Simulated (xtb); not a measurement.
# C2H10AlBSi (SMILES C[BH][AlH][SiH2]C) at GFN2-xTB

Aim: the solvation energy at fixed shape (ALPB, ethanol) of C2H10AlBSi at GFN2-xTB, from 2 runs. 

The calculation is run with xtb 6.7.1 later snapshot.

2 further runs of the same task are left out: 2 set aside as unsound or not needed.

### 1 The structure to begin with

The species is C2H10AlBSi (15 atoms), meant as a singlet with charge 0. As SMILES, `C[BH][AlH][SiH2]C`. Geometry: optimised at GFN2-xTB. This is one conformer, not always the lowest.

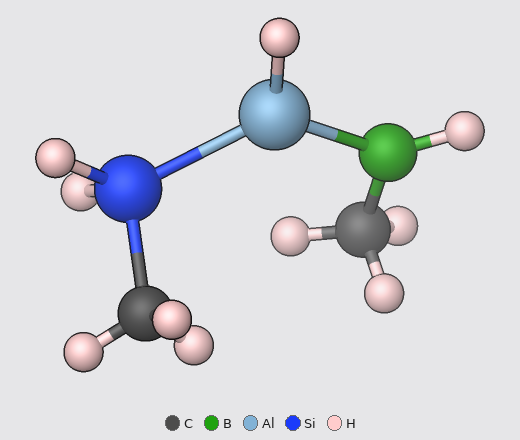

Viewed from a chosen angle; carbon dark grey, boron green, aluminium light blue, silicon blue, hydrogen pink.

### 2 The charge distribution at GFN2-xTB

The input, struc.xyz:

```xyz
15

C     -0.87307000     0.55237800     2.02990200
B      0.69867600     0.64189200     2.16311100
Al     1.63233200    -0.28914200     0.52911000
Si     0.41129800    -1.22442600    -1.36852700
C     -0.59368300     0.20977800    -2.16196900
H     -1.22649500    -0.21234400     1.33128200
H     -1.40406800     0.42353500     2.97229700
H     -1.21012200     1.51326400     1.62909300
H      1.10295100     1.24256800     3.09579500
H      3.20917000    -0.36274500     0.40305700
H     -0.59671600    -2.29917200    -1.14237300
H      1.21261500    -1.78035400    -2.49055400
H      0.07300500     1.00373000    -2.49085200
H     -1.16960700    -0.11455100    -3.02261900
H     -1.28808700     0.64489000    -1.44745500
```

Command:

```console
$ xtb struc.xyz --esp > run.log
```

The log of the run:

```text
* xtb version 6.7.1
[...]
          :  # basis functions                  42          :
[...]
          :  # electrons                        28          :
[...]
          :  Hamiltonian                  GFN2-xTB          :
[...]
          :  net charge                          0          :
          :  unpaired electrons                  0          :
[...]
   *** convergence criteria satisfied after 17 iterations ***
[...]
         ::                     SUMMARY                     ::
         :::::::::::::::::::::::::::::::::::::::::::::::::::::
         :: total energy             -13.327239468192 Eh    ::
         :: gradient norm              0.000099522537 Eh/a0 ::
         :: HOMO-LUMO gap              1.444191022092 eV    ::
         ::.................................................::
         :: SCC energy               -13.493480871913 Eh    ::
         :: -> isotropic ES            0.046168362459 Eh    ::
         :: -> anisotropic ES          0.006341438887 Eh    ::
         :: -> anisotropic XC         -0.004101259246 Eh    ::
         :: -> dispersion             -0.008481859116 Eh    ::
         :: repulsion energy           0.166241403721 Eh    ::
         :: add. restraining           0.000000000000 Eh    ::
         :: total charge              -0.000000000000 e     ::
         :::::::::::::::::::::::::::::::::::::::::::::::::::::
[...]
        14        2.0000           -0.3342311              -9.0949 (HOMO)
        15                         -0.2811580              -7.6507 (LUMO)
[...]
     #   Z          covCN         q      C6AA      α(0)
     1   6          3.682    -0.187    24.412     7.076
     2   5          2.721     0.167    18.867     7.279
     3  13          2.662     0.209    97.442    20.149
     4  14          3.584     0.355   102.030    19.415
     5   6          3.646    -0.194    24.714     7.144
     6   1          0.924     0.043     2.412     2.429
     7   1          0.925     0.044     2.396     2.421
     8   1          0.924     0.059     2.211     2.325
     9   1          0.935    -0.076     4.778     3.417
    10   1          0.872    -0.207    11.414     5.290
    11   1          0.910    -0.118     6.256     3.912
    12   1          0.911    -0.107     5.808     3.770
    13   1          0.925    -0.006     3.158     2.779
    14   1          0.925     0.017     2.780     2.608
[...]
     #   Z sym  total        # sym  WBO       # sym  WBO       # sym  WBO
 ---------------------------------------------------------------------------
     1   6      3.970 --     2      1.030     7      0.966     6      0.956
                             8      0.928
     2   5      3.095 --     1      1.030     3      0.962     9      0.930
     3  13      3.187 --     2      0.962     4      0.906    10      0.882
     4  14      3.561 --     3      0.906     5      0.857    11      0.855
                            12      0.853
     5   6      3.963 --    13      0.995    14      0.994    15      0.993
                             4      0.857
     6   1      0.998 --     1      0.956
     7   1      0.998 --     1      0.966
     8   1      0.997 --     1      0.928
     9   1      0.993 --     2      0.930
    10   1      0.957 --     3      0.882
[...]
molecular dipole:
                 x           y           z       tot (Debye)
 q only:       -0.248       0.006       0.671
   full:       -0.675       0.450       0.647       2.637
molecular quadrupole (traceless):
[...]
          | TOTAL ENERGY              -13.327239468192 Eh   |
          | GRADIENT NORM               0.000099522537 Eh/α |
          | HOMO-LUMO GAP               1.444191022092 eV   |
           -------------------------------------------------
[...]
```

Standard error:

```text
normal termination of xtb
```

It took 1.7 s on 1 thread of Arm Neoverse N1, shared host.

Atomic charges (e):

```tsv
atom	Mulliken
C1	-0.187
B2	+0.167
Al3	+0.209
Si4	+0.355
C5	-0.194
H6	+0.043
H7	+0.044
H8	+0.059
H9	-0.076
H10	-0.207
H11	-0.118
H12	-0.107
H13	-0.006
H14	+0.017
H15	+0.001
```

### 3 Energy and one-electron properties at GFN2-xTB (ALPB ethanol)

The input, xcontrol:

```
$chrg 0
$spin 0
$end
```

The input, start.xyz:

```xyz
15

C     -0.87307     0.55238     2.02990
B      0.69868     0.64189     2.16311
Al     1.63233    -0.28914     0.52911
Si     0.41130    -1.22443    -1.36853
C     -0.59368     0.20978    -2.16197
H     -1.22649    -0.21234     1.33128
H     -1.40407     0.42354     2.97230
H     -1.21012     1.51326     1.62909
H      1.10295     1.24257     3.09580
H      3.20917    -0.36274     0.40306
H     -0.59672    -2.29917    -1.14237
H      1.21262    -1.78035    -2.49055
H      0.07300     1.00373    -2.49085
H     -1.16961    -0.11455    -3.02262
H     -1.28809     0.64489    -1.44746
```

Command:

```console
$ xtb start.xyz --esp -I xcontrol --gfn 2 --alpb ethanol | tee start.out
```

The log of the run:

```text
* xtb version 6.7.1
[...]
      * Solvation model:               ALPB
        Solvent                        ethanol
[...]
        Solvent mass                       4.6070E+01 g/mol
[...]
          :  # basis functions                  42          :
[...]
          :  # electrons                        28          :
[...]
          :  Hamiltonian                  GFN2-xTB          :
[...]
          :  net charge                          0          :
          :  unpaired electrons                  0          :
[...]
   *** convergence criteria satisfied after 16 iterations ***
[...]
         ::                     SUMMARY                     ::
         :::::::::::::::::::::::::::::::::::::::::::::::::::::
         :: total energy             -13.339080376212 Eh    ::
         :: w/o Gsasa/hb/shift       -13.328738826037 Eh    ::
         :: gradient norm              0.008862100089 Eh/a0 ::
         :: HOMO-LUMO gap              1.559849066761 eV    ::
         ::.................................................::
         :: SCC energy               -13.505322069699 Eh    ::
         :: -> isotropic ES            0.049290768539 Eh    ::
         :: -> anisotropic ES          0.006436812492 Eh    ::
         :: -> anisotropic XC         -0.003624861482 Eh    ::
         :: -> dispersion             -0.008650185491 Eh    ::
         :: -> Gsolv                  -0.012663927111 Eh    ::
         ::    -> Gelec               -0.002322376936 Eh    ::
         ::    -> Gsasa               -0.011225509516 Eh    ::
         ::    -> Ghb                 -0.002527304294 Eh    ::
         ::    -> Gshift               0.003411263635 Eh    ::
[...]
        14        2.0000           -0.3376821              -9.1888 (HOMO)
        15                         -0.2803587              -7.6289 (LUMO)
[...]
     #   Z          covCN         q      C6AA      α(0)
     1   6          3.682    -0.199    24.655     7.111
     2   5          2.721     0.174    18.769     7.260
     3  13          2.662     0.232    96.910    20.094
     4  14          3.584     0.368   101.683    19.382
     5   6          3.646    -0.198    24.787     7.155
     6   1          0.924     0.050     2.324     2.384
     7   1          0.925     0.057     2.234     2.337
     8   1          0.924     0.073     2.054     2.241
     9   1          0.935    -0.077     4.808     3.428
    10   1          0.872    -0.247    15.180     6.101
    11   1          0.910    -0.127     6.608     4.021
    12   1          0.911    -0.124     6.478     3.981
    13   1          0.925    -0.006     3.171     2.785
    14   1          0.925     0.015     2.808     2.620
[...]
     #   Z sym  total        # sym  WBO       # sym  WBO       # sym  WBO
 ---------------------------------------------------------------------------
     1   6      3.973 --     2      1.041     7      0.963     6      0.955
                             8      0.923
     2   5      3.113 --     1      1.041     3      0.966     9      0.928
     3  13      3.170 --     2      0.966     4      0.900    10      0.867
     4  14      3.554 --     3      0.900     5      0.859    11      0.854
                            12      0.850
     5   6      3.963 --    13      0.995    14      0.994    15      0.993
                             4      0.859
     6   1      0.998 --     1      0.955
     7   1      0.996 --     1      0.963
     8   1      0.995 --     1      0.923
     9   1      0.993 --     2      0.928
    10   1      0.939 --     3      0.867
[...]
molecular dipole:
                 x           y           z       tot (Debye)
 q only:       -0.504       0.132       0.847
   full:       -0.840       0.529       0.767       3.190
molecular quadrupole (traceless):
[...]
          | TOTAL ENERGY              -13.339080376212 Eh   |
          | GRADIENT NORM               0.008862100089 Eh/α |
          | HOMO-LUMO GAP               1.559849066761 eV   |
           -------------------------------------------------
[...]
```

Standard error:

```text
normal termination of xtb
```

Wall time 1.7 s (1 thread of Arm Neoverse N1, shared host).

Atomic charges (e):

```tsv
atom	Mulliken
C1	-0.199
B2	+0.174
Al3	+0.232
Si4	+0.368
C5	-0.198
H6	+0.050
H7	+0.057
H8	+0.073
H9	-0.077
H10	-0.247
H11	-0.127
H12	-0.124
H13	-0.006
H14	+0.015
H15	+0.008
```

### 4 Outcome

At GFN2-xTB:

| quantity | value |
| --- | --- |
| gas phase: total energy | -13.32724 Eh |
| gas phase: dipole moment | 2.64 D |
| gas phase: HOMO energy | -9.09 eV |
| gas phase: LUMO energy | -7.65 eV |
| gas phase: HOMO–LUMO gap | 1.44 eV |
| gas phase: dispersion energy | -22.27 kJ/mol |
| gas phase: mean polarisability (D4 model) | 92.7 bohr³ |
| ALPB, ethanol: total energy | -13.33908 Eh |
| ALPB, ethanol: dipole moment | 3.19 D |
| ALPB, ethanol: HOMO energy | -9.19 eV |
| ALPB, ethanol: LUMO energy | -7.63 eV |
| ALPB, ethanol: HOMO–LUMO gap | 1.56 eV |
| ALPB, ethanol: dispersion energy | -22.71 kJ/mol |
| ALPB, ethanol: solvent term in the energy | -33.2 kJ/mol |
| ALPB, ethanol: mean polarisability (D4 model) | 93.6 bohr³ |
| energy change from gas to solvent at fixed shape | -0.322 eV |

In words: The solvent model (ALPB, ethanol) lowers the energy by 0.32 eV (−7.4 kcal/mol) at the same shape. Mulliken charges (gas phase) run from -0.21 on H10 to +0.35 on Si4.
